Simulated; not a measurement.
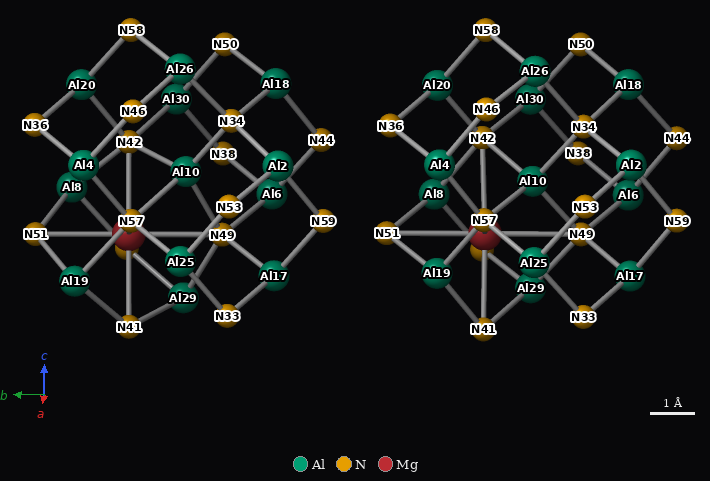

Two geometries of a defect cell of composition Al₃₂N₃₂Mg (cell charge +2), drawn at one scale. One is the start of a relaxation, the other its converged end. The picture is a ball-and-stick view of the atoms within 4.2 Å of the atom that moves most (axes of the cell of the calculation (origin shifted)), seen from a free direction.

The calculation used an electronic-structure code, DFT, PBEsol, PAW, plane waves. Settings: plane-wave cutoff 420 eV; k-point mesh 1 × 1 × 1; mesh shifted by (0.25, 0.25, 0.25); no spin polarisation; atoms relaxed in a fixed cell; force threshold 0.03 eV/Å; at most 80 steps.

Q: Which one is relaxed?

A: The left one is the relaxed one. The atoms of the start lie slightly off their symmetric places, so part of the fall in energy undoes that. After 5 geometry steps the energy has fallen by 8.999 eV per cell of the calculation. The largest force component goes from 8.5 to 0.013 eV/Å. The atom that moves furthest is an Al atom (0.33 Å along [−1 −1 1]). Largest moves by element: Al 0.33 Å, N 0.19 Å, Mg 0.04 Å. The lattice vectors keep their values. Some distances before and after: Al–Mg 1.825 → 2.195 Å, Al–Mg 1.881 → 2.195 Å, Al–Mg 1.929 → 2.192 Å, Al–N 1.926 → 1.761 Å. Bond angles that change, for instance: Al–N–Al 106.3° → 128.9°, Al–N–Al 107.0° → 128.7°, N–Al–N 112.2° → 98.2°. Cost: 26 s on 7 threads of Arm Neoverse-V2, peak memory 1.2 GiB.

Limits of the set-up: the cell is charged, on a uniform background, and energies carry no finite-size correction.
